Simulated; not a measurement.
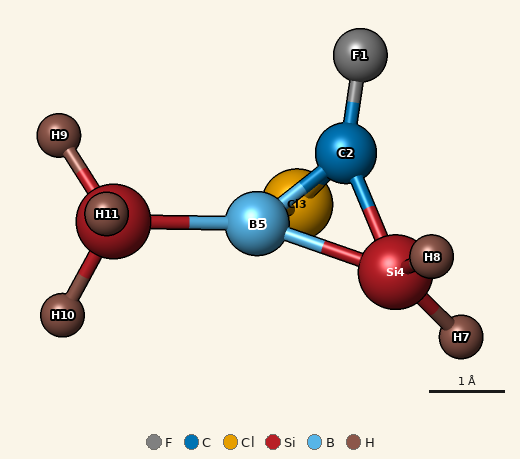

Fig. 1: The structure as given in the input (ball-and-stick view, seen at a tilt; atoms are numbered from 1 in the order of the input).

# What a change does: single-point calculation on CH$_{5}$BClFSi$_{2}$

System: CH$_{5}$BClFSi$_{2}$.
Method of run A: RKS SPW92 (LDA)/def2-TZVPP.

The geometry comes from this level: PBE0-D4/def2-TZVP. Text and figures count atoms from 1; the logs count them from 0 in places.

### The input, run A
```yaml
crystal:
  periodic: [false, false, false]
  atoms:
    - {symbol: F, position_ang: [0.704851, -1.246330, 2.144103]}
    - {symbol: C, position_ang: [0.554555, -1.089902, 0.839764]}
    - {symbol: Cl, position_ang: [2.123581, -0.438583, -0.019908]}
    - {symbol: Si, position_ang: [-0.286338, -1.804803, -0.660362]}
    - {symbol: B, position_ang: [0.140036, 0.069181, -0.099901]}
    - {symbol: Si, position_ang: [-0.376894, 1.986177, -0.075074]}
    - {symbol: H, position_ang: [0.459591, -2.696302, -1.579610]}
    - {symbol: H, position_ang: [-1.641389, -2.294365, -0.307735]}
    - {symbol: H, position_ang: [0.318572, 2.754108, 0.994215]}
    - {symbol: H, position_ang: [-0.086490, 2.637796, -1.380680]}
    - {symbol: H, position_ang: [-1.844773, 2.065922, 0.165788]}
basis:
  gaussian: {orbitals: def2-TZVPP}
hamiltonian: {xc: lda}
output: {orbitals: {seedname: orbitals}}
```

Hardware: 4 threads of Oxide Virtual Turin-like, 27 GiB of memory available, shared host.

### Output (run A)
```
Functional definition: SPW92
  exchange = slater_x
  correlation = pw_c
1670 factors; their error is unknown
mean field evaluation 1: about -32639.9329 eV, gradient 6.5e1 eV
mean field evaluation 2: about -32600.7430 eV, gradient 1.3e2 eV
mean field evaluation 4: about -32650.6438 eV, gradient 1.3e1 eV
mean field evaluation 8: about -32651.1275 eV, gradient 2.5e-1 eV
mean field evaluation 16: about -32651.0807 eV, gradient 2.2e-4 eV
mean field -32651.08069147 eV, -1199.9050837143 hartree, gradient 6.3e-5 eV, S^2 0.000000; 0 other end points of the search recorded, 0 dependent functions left out
reference -32651.08073740 eV, -1199.9050854021 hartree; 35, 35 occupied and 254, 254 virtual orbitals, 1670 factors
Total energy: -32651.08073740 eV, -1199.9050854021 hartree
```

Run B used a changed input.

### The two runs side by side

| quantity | run A | run B |
| --- | --- | --- |
| outcome | converged | converged |
| total energy (hartree) | −1199.905085 | −1203.301284 |
| HOMO (eV) | −6.31 | −9.73 |
| LUMO (eV) | −2.66 | 2.33 |
| basis functions | 289 | 289 |
| wall time (shared host) | 1.9 s | 3.7 min |

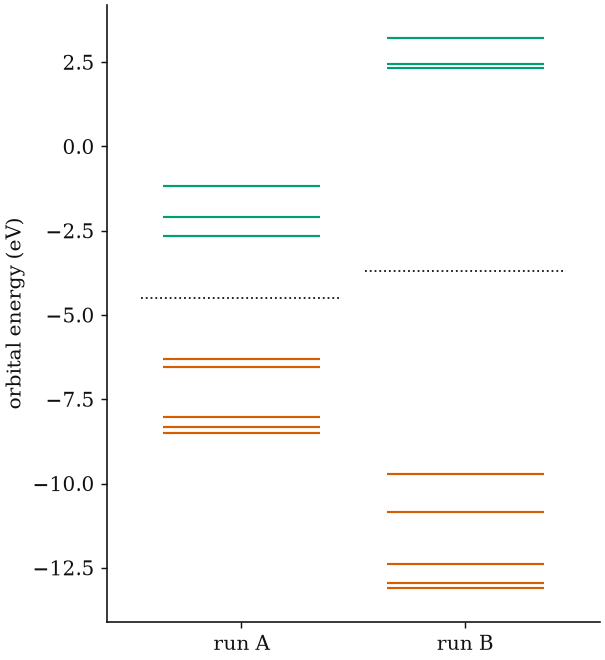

Fig. 2: The five highest filled and three lowest empty orbital energies of the two runs; the dotted lines part filled from empty levels. The HOMO–LUMO gap is 3.65 eV in run A and 12.06 eV in run B.

Which change of the input explains these differences?

The change (lines with − go, lines with + come):
```diff
-hamiltonian: {xc: lda}
+correlation: {method: ccsd_t}
```

The total energies belong to different methods, so their difference says nothing on which is more stable or more accurate. The HOMO goes from −6.31 to −9.73 eV. The LUMO goes from −2.66 to 2.33 eV.

### Output (run B)
```
Functional definition: HF
  exchange = exact_x
  correlation = 0
1722 factors; integrals over basis functions are off by at most 8.6e-4 eV
mean field evaluation 1: about -32711.6551 eV, gradient 2.7e1 eV
mean field evaluation 2: about -32712.0539 eV, gradient 2.7e1 eV
mean field evaluation 4: about -32714.8192 eV, gradient 4.7e0 eV
mean field evaluation 8: about -32714.8996 eV, gradient 3.0e-1 eV
mean field evaluation 16: about -32714.9003 eV, gradient 2.1e-6 eV
mean field -32714.90025456 eV, -1202.2504093992 hartree, gradient 2.1e-6 eV, S^2 0.000000; 0 other end points of the search recorded, 0 dependent functions left out
18 core orbitals not correlated: weight in the atoms' cores, before any rotation towards them, 1.000 or more for the frozen orbitals, at most 0.000 for the correlated occupied ones
reference -32714.90025456 eV, -1202.2504093992 hartree; 17, 17 occupied and 254, 254 virtual orbitals, 1722 factors
second order -25.78413926 eV of doubles, -0.00000000 eV of singles
cycle   1  -26.48348831 eV  change   -7.0e-1 eV  update   1.3e-1
cycle   2  -27.22261345 eV  change   -7.4e-1 eV  update   4.0e-2
cycle   3  -27.39664392 eV  change   -1.7e-1 eV  update   2.2e-2
cycle   4  -27.38054934 eV  change    1.6e-2 eV  update   5.7e-3
cycle   5  -27.37615301 eV  change    4.4e-3 eV  update   2.7e-3
cycle   6  -27.37700582 eV  change   -8.5e-4 eV  update   9.0e-4
cycle   7  -27.37665675 eV  change    3.5e-4 eV  update   4.3e-4
cycle   8  -27.37655647 eV  change    1.0e-4 eV  update   1.7e-4
cycle   9  -27.37668167 eV  change   -1.3e-4 eV  update   8.1e-5
cycle  10  -27.37667544 eV  change    6.2e-6 eV  update   3.2e-5
perturbative correction -1.21908874 eV, -0.0448006848 hartree
Total energy: -32743.49601874 eV, -1203.3012843500 hartree
```
